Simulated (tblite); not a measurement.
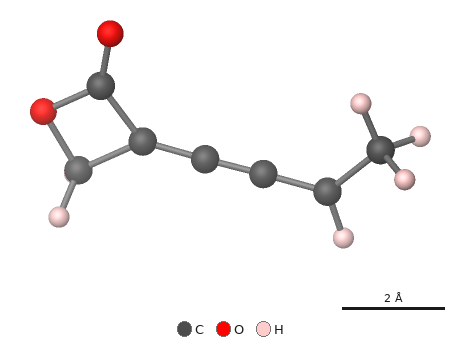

C7H6O2, before the relaxation. A ball-and-stick model, seen at a tilt.

Level of theory: GFN2-xTB geometry optimisation, gas phase (tblite 0.8.0).

```xyz
15

C    -3.1250   -0.7105    0.4612
C    -2.1352   -0.2344   -0.5484
C    -0.8566   -0.0588   -0.2905
C     0.2991    0.1201   -0.0709
C     1.5440    0.2898    0.1937
C     2.7708    0.7353   -0.5614
O     3.5264    0.5571    0.6594
C     2.4302    0.1601    1.3370
O     2.3098   -0.1849    2.4938
H    -3.9281    0.0392    0.5817
H    -3.5945   -1.6435    0.1211
H    -2.6848   -0.8865    1.4450
H    -2.5023   -0.0391   -1.5315
H     3.1423    0.0790   -1.3590
H     2.7995    1.7850   -0.8958
```

Question: Where does the relaxation end?

Answer: The largest move after the best rigid fit is that of H13, 0.084 Å. By element the largest moves are H 0.084 Å, C 0.065 Å, O 0.058 Å. Near-neighbour distances that change, for instance: C3–C4 1.190 → 1.256 Å, C5–C8 1.452 → 1.480 Å, C4–C5 1.284 → 1.310 Å, O7–C8 1.348 → 1.371 Å. The energy falls by 0.293 eV in 20 geometry steps.

Step by step:

| step | E − E(0), eV |
| --- | --- |
| 0 | 0.0000 |
| 1 | 0.3894 |
| 2 | -0.2196 |
| 3 | -0.2427 |
| 4 | -0.2580 |
| 5 | -0.2669 |
| 6 | -0.2745 |
| 7 | -0.2809 |
| 8 | -0.2844 |
| 9 | -0.2884 |
| 10 | -0.2911 |
| 11 | -0.2916 |
| 12 | -0.2920 |
| 13 | -0.2922 |
| 14 | -0.2924 |
| 15 | -0.2925 |
| 16 | -0.2926 |
| 17 | -0.2926 |
| 18 | -0.2926 |
| 19 | -0.2926 |
| 20 | -0.2926 |

The structure at the end:

```xyz
15

C    -3.1639   -0.7158    0.4660
C    -2.1910   -0.2446   -0.5572
C    -0.9125   -0.0555   -0.3242
C     0.3079    0.1206   -0.0837
C     1.5777    0.2986    0.1859
C     2.8177    0.7446   -0.5488
O     3.5730    0.5654    0.6648
C     2.4651    0.1558    1.3614
O     2.3665   -0.1735    2.5013
H    -3.9579    0.0216    0.5874
H    -3.6281   -1.6446    0.1330
H    -2.6787   -0.8811    1.4240
H    -2.5830   -0.0515   -1.5490
H     3.1706    0.0839   -1.3431
H     2.8322    1.7841   -0.8821
```

The end point in the same view:

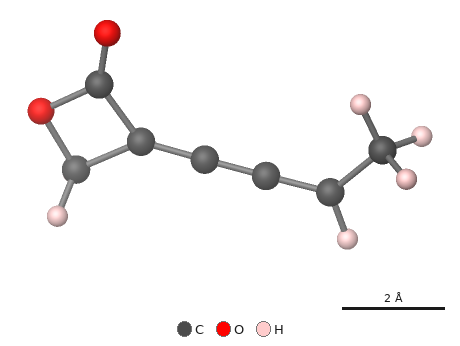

The GFN2-xTB geometry optimisation behind this (15 atoms in its input) took 0.24 s (wall time) on one thread of Arm Neoverse N1, with a peak memory of 0.18 GiB. The host was shared with other jobs.
